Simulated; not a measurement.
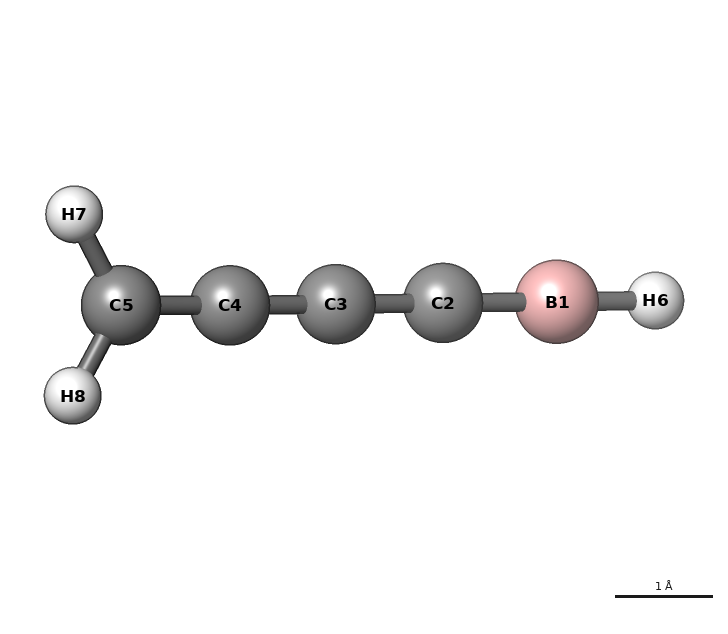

Numbered structure. Computed geometry: PBE-D4/def2-SVP optimisation. No frequency run is at hand to confirm it as a minimum.

Which atoms are bonded, and how long are the bonds?

```csv
bond,length (Å)
B1–C2,1.376
B1–H6,1.191
C2–C3,1.305
C3–C4,1.287
C4–C5,1.331
C5–H7,1.108
C5–H8,1.108
```

Time and hardware: the calculation behind this (8 atoms in its input) took 11 s on 2 threads of Arm Neoverse V1. The host was shared with other jobs. The program was a development build.
